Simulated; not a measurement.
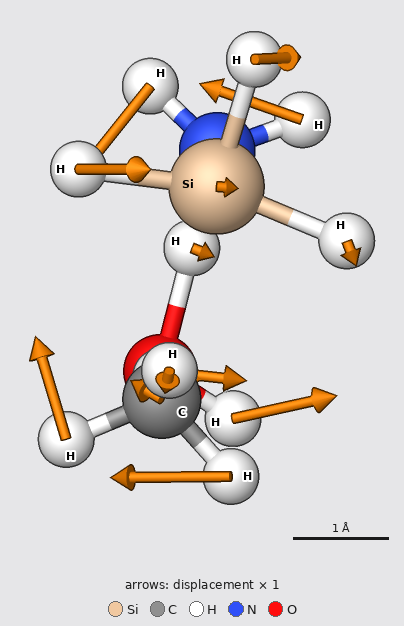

This is a constrained relaxation of CH11NOSi. The starting structure is drawn; orange arrows show the displacements, at their true length. The two geometries are superimposed by the best rigid fit.

A ball-and-stick model, seen from a free direction.

The reaction that was planned forms Si1–N7, H6–O9, C2–H8 and breaks Si1–C2, H6–N7, H8–O9 (atoms numbered from 1 in input order).

Level of theory: RKS PBE0-D4/def2-SVP. Settings: held fixed: the distance between atoms 1 (Si) and 7 (N), the distance between atoms 6 (H) and 9 (O), the distance between atoms 2 (C) and 8 (H), the distance between atoms 1 (Si) and 2 (C), the distance between atoms 6 (H) and 7 (N), the distance between atoms 8 (H) and 9 (O), counting from 1; force threshold 0.04 eV/Å; at most 150 steps.

### Atoms of which element are displaced furthest, and by how much?

Hydrogen: up to 1.37 Å, against 0.93 Å for oxygen.

### What happened in the run?

After 17 geometry steps the energy has fallen by 35.1 kJ/mol. The largest force component left free by the constraints goes from 0.55 to 0.033 eV/Å. The atom that moves furthest after the best rigid fit is an H atom (1.37 Å). Largest moves by element: H 1.37 Å, O 0.93 Å, N 0.50 Å, C 0.45 Å, Si 0.24 Å. Near-neighbour distances that change, for instance: H–Si 1.504 → 1.532 Å, C–H 1.093 → 1.110 Å, H–N 1.010 → 1.020 Å, H–Si 1.482 → 1.490 Å. Bond angles that change, for instance: H–Si–H 160.8° → 121.8°, H–C–H 90.5° → 123.2°, H–C–H 153.6° → 126.0°. Among other motions, groups turn about N–Si by about 55°.

Run time: the PBE0-D4/def2-SVP run behind this (15 atoms in its input) took 18 s of wall time on 8 threads of Arm Neoverse V2. The command was `dft run in.yaml --threads 8 --pin off --events-out ev --progress --plain --max-ram 19148MiB`. The host was shared, and the program was a development build.
